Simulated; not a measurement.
# Geometry relaxation of Ga$_{4}$P$_{4}$CO (part 1 of 3)

System: Ga$_{4}$P$_{4}$CO (slab, 10 atoms in the cell).
Method: DFT PBE+D3(BJ), scalar-relativistic, plane waves, PAW, PAW set soft_1, no spin polarisation.

The input holds or restrains some coordinates. Forces given for the steps count only the free coordinates.

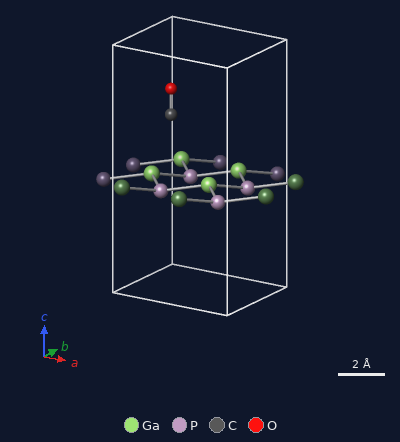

**Figure 1.** The starting structure (ball-and-stick view of the cell of the calculation, with the vacuum cut short, seen slightly off an axis; neighbours outside the cell are drawn fainter). An atom can appear more than once, as a periodic image.

### Input
```yaml
crystal:
  lattice:
    - [7.7624158695, 0.0, 0.0]
    - [-3.8812079347, 6.7224493377, 0.0]
    - [0.0, 0.0, 17.0468054313]
  atoms:
    - { symbol: Ga, position: [0.1666666667, 0.3333333333, 0.2579254775] }
    - { symbol: Ga, position: [0.1666666667, 0.8333333333, 0.2579254775] }
    - { symbol: Ga, position: [0.6666666667, 0.3333333333, 0.2579254775] }
    - { symbol: Ga, position: [0.6666666667, 0.8333333333, 0.2579254775] }
    - { symbol: P, position: [0.3333333333, 0.1666666667, 0.2346480703] }
    - { symbol: P, position: [0.3333333333, 0.6666666667, 0.2346480703] }
    - { symbol: P, position: [0.8333333333, 0.1666666667, 0.2346480703] }
    - { symbol: P, position: [0.8333333333, 0.6666666667, 0.2346480703] }
    - { symbol: C, position: [0.25, 0.5, 0.4045805215] }
    - { symbol: O, position: [0.25, 0.5, 0.4720418417] }
basis:
  ecutwfc: 420
kpoints:
  mp_grid: { grid: [6, 6, 1] }
hamiltonian:
  xc: pbe
  pseudopotentials: { kind: paw, paw: { folder: soft_1 } }
  dispersion: d3bj
scf:
  occupations: { method: gaussian, width: 0.05 }
output:
  forces: true
  eigenvalues: true
relax:
  adjacent_minimum: "off"
  f_tol: 0.025
  max_steps: 16
  constraints: [{ sites: [0, 1, 2, 3, 4, 5, 6, 7] }, { sites: [8, 9], fix: xy }]
efield:
  axis: 3
  dipole_correction: true
  ramp_width: 0.04
```

Run as:
```bash
dft run input.yaml --threads 1 --pin off --max-ram 3072MiB --backend cpu --events-out ev --progress --plain --runs-dir out
```

### The program's output
```
Engine: dft, aarch64-unknown-linux-gnu
Pseudopotentials: kind: paw
Pseudopotential: Ga, paw, valence charge 13, recommended cutoff 420 eV (normal), [file]
Pseudopotential: P, paw, valence charge 5, recommended cutoff 420 eV (normal), [file]
Pseudopotential: C, paw, valence charge 4, recommended cutoff 420 eV (normal), [file]
Pseudopotential: O, paw, valence charge 6, recommended cutoff 420 eV (normal), [file]
Functional definition: PBE
  parameter kappa = 0.804
  parameter beta = 0.06672455060314922
  exchange = pbe_x(kappa = kappa, mu = beta*pi^2/3)
  correlation = pbe_c(beta = beta)
Crystal: 10 atoms, lattice volume = 889.544 Å³
Basis set: ecut = 420 eV, 17367 PW (Γ), exchange–correlation on 108×108×240 points (8 copies of the dense FFT grid, shifted against one another)
Bands: 51, of which v1, the nominal top of the filled ones, is band 41 counted from 1 (40 counted from 0)
Symmetry: 2 space group operations
Space group: Cm (ITA 8), of the structure as read, at distance tolerance 9.6e-5 Å
k-points: 13 of 36 (time reversal used)
Non-local potential: Ga, projectors of the file, l = 0: 2, l = 1: 2, l = 2: 3, l = 3: 1
Non-local potential: P, projectors of the file, l = 0: 2, l = 1: 2, l = 2: 1
Non-local potential: C, projectors of the file, l = 0: 2, l = 1: 2, l = 2: 1
Non-local potential: O, projectors of the file, l = 0: 2, l = 1: 2, l = 2: 1
PAW form: soft (Blöchl's): semilocal exchange-correlation on the pseudo side does not see the compensation charge
PAW one-centre angular grid: Ga, 590 points (default); XC on 64 Gauss nodes
PAW one-centre angular grid: P, 110 points (default); XC on 64 Gauss nodes
PAW one-centre angular grid: C, 110 points (default); XC on 64 Gauss nodes
PAW one-centre angular grid: O, 110 points (default); XC on 64 Gauss nodes
Initial density: superposition of atomic densities (neutral atoms: chi_scale 0, normalization atom)
Initial wavefunctions: pseudopotential atomic-orbital guess
Functional: x = pbe(κ = 0.804, μ = 0.2195149727645171), c = pbe(β = 0.06672455060314922)
SCF iter   1: F=—  HF=-18974.875412 eV  |F-HF|=—  |Δ(HF+E_count)|=         —  Δρ=2.93e-2  dr2=9.43e0  ethr=3.10e-3  p=-0.000 e·Å  D=-2.11e-6 V/Å  ΔV_dip=0.00 eV  dr2_dipole=1.71e-1  V_vac-E_F(+/−)=6.05/6.05 eV  ⟨swp⟩=9.8  Hψ=3251  notcnv=0
efield: sawtooth ramp at fractional position 0.8333 (placed from the atoms, in the widest stretch of the axis that holds none; the zero of the levels goes with the place), width 0.0400; the density the first Hamiltonian is built on has a dipole p = -0.000 e·Å; the dipole correction subtracts the counter field D = -2.11e-6 V/Å, which shifts the + side's vacuum level by +0.00 eV against the − side's; the planar-averaged density in the ramp window peaks in size at 5.4e-6 e/Å³
preconditioner: auto → Resta (q_TF=auto, 1.834 Å⁻¹)  ε∞=1.8  [insulator: Δε(μ)=1.945 eV  Ē_g=12.620 eV  σ=0.050 eV  W_gap=1.00  n_scr=92 (ndim 8)  ℏωp=11.1 eV  f_vac=0.670  D(μ)=0.00/eV (n_scr^D=0)  ε∞_Penn≈1.8  vacuum switching on, ρ_ref=1.2e-2 e/Å³]
SCF iter   2: F=—  HF=-18972.626662 eV  |F-HF|=—  |Δ(HF+E_count)|=    2.25e0  Δρ=1.49e-2  dr2=1.81e0  ethr=3.10e-3  p=0.382 e·Å  D=7.77e-2 V/Å  ΔV_dip=-1.32 eV  dr2_dipole=4.40e-2  V_vac-E_F(+/−)=4.41/5.73 eV  ⟨swp⟩=3.3  Hψ=1501  notcnv=0  defer=32
SCF iter   3: F=—  HF=-18972.357346 eV  |F-HF|=—  |Δ(HF+E_count)|=   2.69e-1  Δρ=8.11e-3  dr2=5.74e-1  ethr=2.21e-3  p=0.227 e·Å  D=4.63e-2 V/Å  ΔV_dip=-0.79 eV  dr2_dipole=3.98e-3  V_vac-E_F(+/−)=4.29/5.08 eV  ⟨swp⟩=3.0  Hψ=1437  notcnv=0  defer=34
SCF iter   4: F=—  HF=-18972.272144 eV  |F-HF|=—  |Δ(HF+E_count)|=   8.52e-2  Δρ=3.45e-3  dr2=7.83e-2  ethr=7.00e-4  p=0.240 e·Å  D=4.87e-2 V/Å  ΔV_dip=-0.83 eV  dr2_dipole=3.25e-3  V_vac-E_F(+/−)=4.16/4.99 eV  ⟨swp⟩=2.2  Hψ=1342  notcnv=0  defer=34
SCF iter   5: F=—  HF=-18972.262818 eV  |F-HF|=—  |Δ(HF+E_count)|=   9.33e-3  Δρ=1.06e-3  dr2=1.22e-2  ethr=9.55e-5  p=0.298 e·Å  D=6.05e-2 V/Å  ΔV_dip=-1.03 eV  dr2_dipole=1.30e-3  V_vac-E_F(+/−)=3.98/5.01 eV  ⟨swp⟩=2.8  Hψ=1345  notcnv=0  defer=32
SCF iter   6: F=—  HF=-18972.261715 eV  |F-HF|=—  |Δ(HF+E_count)|=   1.10e-3  Δρ=2.63e-4  dr2=4.43e-4  ethr=1.49e-5  p=0.274 e·Å  D=5.58e-2 V/Å  ΔV_dip=-0.95 eV  dr2_dipole=1.14e-8  V_vac-E_F(+/−)=4.01/4.97 eV  ⟨swp⟩=2.0  Hψ=1248  notcnv=0  defer=32
SCF iter   7: F=—  HF=-18972.261996 eV  |F-HF|=—  |Δ(HF+E_count)|=   2.81e-4  Δρ=8.71e-5  dr2=6.41e-5  ethr=5.40e-7  p=0.274 e·Å  D=5.58e-2 V/Å  ΔV_dip=-0.95 eV  dr2_dipole=2.11e-6  V_vac-E_F(+/−)=4.01/4.96 eV  ⟨swp⟩=2.0  Hψ=1141  notcnv=0  defer=32
SCF iter   8: F=-18972.262052 eV  HF=-18972.262047 eV  |F-HF|=5.73e-6  |Δ(HF+E_count)|=   5.03e-5  Δρ=2.39e-5  dr2=4.08e-6  ethr=1.91e-8  p=0.273 e·Å  D=5.56e-2 V/Å  ΔV_dip=-0.95 eV  dr2_dipole=1.30e-8  V_vac-E_F(+/−)=4.01/4.96 eV  ⟨swp⟩=18.1  Hψ=3930  notcnv=0
SCF 1 converged in 8 iterations: F = -18972.262052 eV  dr2 = 4.08e-6
  greatest PAW one-centre occupation: 0.995 electrons in one spin orbital (limit 2), on the Ga atom at site 0 (counted from 0), in its partial waves of l = 2
relax step   1: F+E_penalty+E_count = -18972.26205223 eV  Δ(F+E_penalty+E_count) = +0.000e0 eV  max|allowed force component| = 1.855e0 eV/Å  Δτ_max = 0.0000 Å  (8 SCF iters, dr2 threshold 1.56e-5 eV, accepted)
Initial density: handed on by an earlier stage of this run
Initial wavefunctions: those handed on with the density
iter 1 solved again at ethr=3.89e-4 eV; its pass at ethr=3.10e-3 eV (dr2=3.19e-1 eV) is discarded
SCF iter   1: F=—  HF=-18972.410916 eV  |F-HF|=—  |Δ(HF+E_count)|=         —  Δρ=1.16e-2  dr2=3.27e-1  ethr=3.89e-4  p=0.273 e·Å  D=5.56e-2 V/Å  ΔV_dip=-0.95 eV  dr2_dipole=2.17e-4  V_vac-E_F(+/−)=3.97/4.92 eV  ⟨swp⟩=1.5  Hψ=2586  notcnv=0  defer=25
efield: sawtooth ramp at fractional position 0.8333 (handed on by an earlier solve), width 0.0400; the density the first Hamiltonian is built on has a dipole p = 0.273 e·Å; the dipole correction subtracts the counter field D = 5.56e-2 V/Å, which shifts the + side's vacuum level by -0.95 eV against the − side's; the planar-averaged density in the ramp window peaks in size at 5.8e-6 e/Å³
preconditioner: auto → Resta (q_TF=auto, 1.834 Å⁻¹)  ε∞=1.7  [insulator: Δε(μ)=1.678 eV  Ē_g=12.871 eV  σ=0.050 eV  W_gap=1.00  n_scr=92 (ndim 8)  ℏωp=11.1 eV  f_vac=0.692  D(μ)=0.00/eV (n_scr^D=0)  ε∞_Penn≈1.7  vacuum switching on, ρ_ref=1.2e-2 e/Å³]
SCF iter   2: F=—  HF=-18972.387927 eV  |F-HF|=—  |Δ(HF+E_count)|=   2.30e-2  Δρ=6.08e-3  dr2=1.09e-1  ethr=3.89e-4  p=0.254 e·Å  D=5.17e-2 V/Å  ΔV_dip=-0.88 eV  dr2_dipole=1.07e-3  V_vac-E_F(+/−)=4.02/4.90 eV  ⟨swp⟩=2.0  Hψ=1263  notcnv=0  defer=25
SCF iter   3: F=—  HF=-18972.389298 eV  |F-HF|=—  |Δ(HF+E_count)|=   1.37e-3  Δρ=3.55e-3  dr2=7.44e-2  ethr=1.33e-4  p=0.304 e·Å  D=6.17e-2 V/Å  ΔV_dip=-1.05 eV  dr2_dipole=9.61e-4  V_vac-E_F(+/−)=3.86/4.92 eV  ⟨swp⟩=2.5  Hψ=1405  notcnv=0  defer=28
SCF iter   4: F=—  HF=-18972.376781 eV  |F-HF|=—  |Δ(HF+E_count)|=   1.25e-2  Δρ=2.53e-4  dr2=2.86e-4  ethr=9.07e-5  p=0.286 e·Å  D=5.82e-2 V/Å  ΔV_dip=-0.99 eV  dr2_dipole=9.58e-7  V_vac-E_F(+/−)=3.91/4.91 eV  ⟨swp⟩=2.0  Hψ=1258  notcnv=0  defer=28
SCF iter   5: F=—  HF=-18972.376825 eV  |F-HF|=—  |Δ(HF+E_count)|=   4.41e-5  Δρ=8.11e-5  dr2=1.19e-4  ethr=3.49e-7  p=0.288 e·Å  D=5.86e-2 V/Å  ΔV_dip=-1.00 eV  dr2_dipole=1.26e-5  V_vac-E_F(+/−)=3.91/4.91 eV  ⟨swp⟩=2.2  Hψ=1311  notcnv=0  defer=27
SCF iter   6: F=-18972.376799 eV  HF=-18972.376803 eV  |F-HF|=3.85e-6  |Δ(HF+E_count)|=   2.18e-5  Δρ=3.10e-5  dr2=6.43e-6  ethr=1.22e-7  p=0.286 e·Å  D=5.81e-2 V/Å  ΔV_dip=-0.99 eV  dr2_dipole=6.26e-7  V_vac-E_F(+/−)=3.92/4.91 eV  ⟨swp⟩=12.5  Hψ=3261  notcnv=0
SCF 2 converged in 6 iterations: F = -18972.376799 eV  dr2 = 6.43e-6
relax step   2: F+E_penalty+E_count = -18972.37679935 eV  Δ(F+E_penalty+E_count) = -1.147e-1 eV  max|allowed force component| = 4.438e-1 eV/Å  Δτ_max = 0.1974 Å  (6 SCF iters, dr2 threshold 1.00e-4 eV, accepted)
iter 1 solved again at ethr=4.22e-4 eV; its pass at ethr=3.10e-3 eV (dr2=3.46e-1 eV) is discarded
SCF iter   1: F=—  HF=-18972.484230 eV  |F-HF|=—  |Δ(HF+E_count)|=         —  Δρ=1.19e-2  dr2=3.58e-1  ethr=4.22e-4  p=0.286 e·Å  D=5.81e-2 V/Å  ΔV_dip=-0.99 eV  dr2_dipole=6.07e-4  V_vac-E_F(+/−)=3.90/4.89 eV  ⟨swp⟩=1.3  Hψ=2545  notcnv=0  defer=25
efield: sawtooth ramp at fractional position 0.8333 (handed on by an earlier solve), width 0.0400; the density the first Hamiltonian is built on has a dipole p = 0.286 e·Å; the dipole correction subtracts the counter field D = 5.81e-2 V/Å, which shifts the + side's vacuum level by -0.99 eV against the − side's; the planar-averaged density in the ramp window peaks in size at 5.8e-6 e/Å³
preconditioner: auto → Resta (q_TF=auto, 1.834 Å⁻¹)  ε∞=1.7  [insulator: Δε(μ)=1.730 eV  Ē_g=12.863 eV  σ=0.050 eV  W_gap=1.00  n_scr=92 (ndim 8)  ℏωp=11.1 eV  f_vac=0.690  D(μ)=0.00/eV (n_scr^D=0)  ε∞_Penn≈1.7  vacuum switching on, ρ_ref=1.2e-2 e/Å³]
SCF iter   2: F=—  HF=-18972.459536 eV  |F-HF|=—  |Δ(HF+E_count)|=   2.47e-2  Δρ=6.34e-3  dr2=1.29e-1  ethr=4.22e-4  p=0.254 e·Å  D=5.16e-2 V/Å  ΔV_dip=-0.88 eV  dr2_dipole=1.26e-3  V_vac-E_F(+/−)=4.00/4.88 eV  ⟨swp⟩=2.0  Hψ=1271  notcnv=0  defer=25
SCF iter   3: F=—  HF=-18972.458113 eV  |F-HF|=—  |Δ(HF+E_count)|=   1.42e-3  Δρ=3.76e-3  dr2=8.04e-2  ethr=1.57e-4  p=0.305 e·Å  D=6.20e-2 V/Å  ΔV_dip=-1.06 eV  dr2_dipole=9.83e-4  V_vac-E_F(+/−)=3.83/4.89 eV  ⟨swp⟩=2.6  Hψ=1412  notcnv=0  defer=25
SCF iter   4: F=—  HF=-18972.444748 eV  |F-HF|=—  |Δ(HF+E_count)|=   1.34e-2  Δρ=2.64e-4  dr2=3.16e-4  ethr=9.80e-5  p=0.287 e·Å  D=5.83e-2 V/Å  ΔV_dip=-0.99 eV  dr2_dipole=4.96e-8  V_vac-E_F(+/−)=3.89/4.88 eV  ⟨swp⟩=2.0  Hψ=1269  notcnv=0  defer=25
SCF iter   5: F=—  HF=-18972.444696 eV  |F-HF|=—  |Δ(HF+E_count)|=   5.25e-5  Δρ=8.41e-5  dr2=9.92e-5  ethr=3.85e-7  p=0.288 e·Å  D=5.85e-2 V/Å  ΔV_dip=-1.00 eV  dr2_dipole=6.49e-6  V_vac-E_F(+/−)=3.89/4.89 eV  ⟨swp⟩=2.1  Hψ=1301  notcnv=0  defer=25
SCF iter   6: F=-18972.444673 eV  HF=-18972.444679 eV  |F-HF|=5.70e-6  |Δ(HF+E_count)|=   1.74e-5  Δρ=3.32e-5  dr2=7.97e-6  ethr=1.50e-8  p=0.286 e·Å  D=5.81e-2 V/Å  ΔV_dip=-0.99 eV  dr2_dipole=7.61e-7  V_vac-E_F(+/−)=3.89/4.88 eV  ⟨swp⟩=12.8  Hψ=3430  notcnv=0
SCF 3 converged in 6 iterations: F = -18972.444673 eV  dr2 = 7.97e-6
relax step   3: F+E_penalty+E_count = -18972.44467293 eV  Δ(F+E_penalty+E_count) = -6.787e-2 eV  max|allowed force component| = 1.886e-1 eV/Å  Δτ_max = 0.1955 Å  (6 SCF iters, dr2 threshold 1.23e-5 eV, accepted)
iter 1 solved again at ethr=4.31e-4 eV; its pass at ethr=3.10e-3 eV (dr2=3.54e-1 eV) is discarded
SCF iter   1: F=—  HF=-18972.524873 eV  |F-HF|=—  |Δ(HF+E_count)|=         —  Δρ=1.19e-2  dr2=3.65e-1  ethr=4.31e-4  p=0.286 e·Å  D=5.81e-2 V/Å  ΔV_dip=-0.99 eV  dr2_dipole=7.09e-4  V_vac-E_F(+/−)=3.89/4.88 eV  ⟨swp⟩=1.1  Hψ=2543  notcnv=0  defer=21
efield: sawtooth ramp at fractional position 0.8333 (handed on by an earlier solve), width 0.0400; the density the first Hamiltonian is built on has a dipole p = 0.286 e·Å; the dipole correction subtracts the counter field D = 5.81e-2 V/Å, which shifts the + side's vacuum level by -0.99 eV against the − side's; the planar-averaged density in the ramp window peaks in size at 5.9e-6 e/Å³
preconditioner: auto → Resta (q_TF=auto, 1.834 Å⁻¹)  ε∞=1.8  [insulator: Δε(μ)=1.748 eV  Ē_g=12.854 eV  σ=0.050 eV  W_gap=1.00  n_scr=92 (ndim 8)  ℏωp=11.1 eV  f_vac=0.688  D(μ)=0.00/eV (n_scr^D=0)  ε∞_Penn≈1.8  vacuum switching on, ρ_ref=1.2e-2 e/Å³]
SCF iter   2: F=—  HF=-18972.499842 eV  |F-HF|=—  |Δ(HF+E_count)|=   2.50e-2  Δρ=6.40e-3  dr2=1.34e-1  ethr=4.31e-4  p=0.250 e·Å  D=5.09e-2 V/Å  ΔV_dip=-0.87 eV  dr2_dipole=1.26e-3  V_vac-E_F(+/−)=4.00/4.87 eV  ⟨swp⟩=2.0  Hψ=1271  notcnv=0  defer=21
SCF iter   3: F=—  HF=-18972.496647 eV  |F-HF|=—  |Δ(HF+E_count)|=   3.20e-3  Δρ=3.77e-3  dr2=7.80e-2  ethr=1.64e-4  p=0.301 e·Å  D=6.12e-2 V/Å  ΔV_dip=-1.04 eV  dr2_dipole=8.94e-4  V_vac-E_F(+/−)=3.84/4.88 eV  ⟨swp⟩=2.8  Hψ=1419  notcnv=0  defer=25
SCF iter   4: F=—  HF=-18972.483947 eV  |F-HF|=—  |Δ(HF+E_count)|=   1.27e-2  Δρ=2.62e-4  dr2=3.15e-4  ethr=9.51e-5  p=0.283 e·Å  D=5.76e-2 V/Å  ΔV_dip=-0.98 eV  dr2_dipole=1.92e-10  V_vac-E_F(+/−)=3.89/4.87 eV  ⟨swp⟩=2.0  Hψ=1263  notcnv=0  defer=25
SCF iter   5: F=—  HF=-18972.483923 eV  |F-HF|=—  |Δ(HF+E_count)|=   2.36e-5  Δρ=8.19e-5  dr2=9.15e-5  ethr=3.84e-7  p=0.284 e·Å  D=5.77e-2 V/Å  ΔV_dip=-0.98 eV  dr2_dipole=4.92e-6  V_vac-E_F(+/−)=3.89/4.88 eV  ⟨swp⟩=2.5  Hψ=1306  notcnv=0  defer=25
SCF iter   6: F=—  HF=-18972.483907 eV  |F-HF|=—  |Δ(HF+E_count)|=   1.62e-5  Δρ=3.19e-5  dr2=7.62e-6  ethr=1.12e-7  p=0.282 e·Å  D=5.73e-2 V/Å  ΔV_dip=-0.98 eV  dr2_dipole=7.28e-7  V_vac-E_F(+/−)=3.90/4.87 eV  ⟨swp⟩=3.0  Hψ=1174  notcnv=0  defer=25
SCF iter   7: F=-18972.483906 eV  HF=-18972.483906 eV  |F-HF|=3.15e-8  |Δ(HF+E_count)|=   1.01e-6  Δρ=8.86e-6  dr2=4.78e-7  ethr=2.71e-9  p=0.283 e·Å  D=5.75e-2 V/Å  ΔV_dip=-0.98 eV  dr2_dipole=2.13e-9  V_vac-E_F(+/−)=3.89/4.87 eV  ⟨swp⟩=13.9  Hψ=3072  notcnv=0
SCF 4 converged in 7 iterations: F = -18972.483906 eV  dr2 = 4.78e-7
relax step   4: F+E_penalty+E_count = -18972.48390621 eV  Δ(F+E_penalty+E_count) = -3.923e-2 eV  max|allowed force component| = 1.176e-1 eV/Å  Δτ_max = 0.1951 Å  (7 SCF iters, dr2 threshold 2.22e-6 eV, accepted)
iter 1 solved again at ethr=4.36e-4 eV; its pass at ethr=3.10e-3 eV (dr2=3.57e-1 eV) is discarded
```

The PBE+D3(BJ) relaxation behind this (10 atoms in its input) took 7.1 min (wall time) on one thread of Arm Neoverse V2, with a peak memory of 1 GiB. The host was shared with other jobs. The program was a development build.
